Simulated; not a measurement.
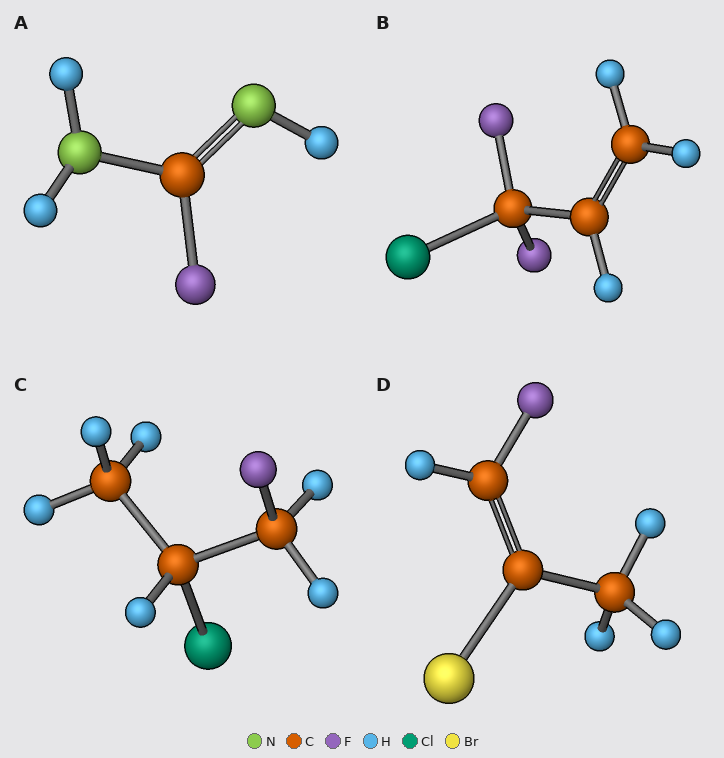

The picture comes from a calculation with the program.

### Which panel belongs to which SMILES?
(1) C[C@@H](Cl)CF
(2) C=CC(F)(F)Cl
(3) C/C(Br)=C\F
(4) [H]/N=C(/N)F

A is (4), B is (2), C is (1), D is (3).

Run times: 4 timed runs behind this (inputs of 7 to 11 atoms) needed 9 to 27 s of wall time each, on 2 to 4 threads of Arm Neoverse N1 or Arm Neoverse V1. The hosts were shared, so the times are rough. The program was a development build.
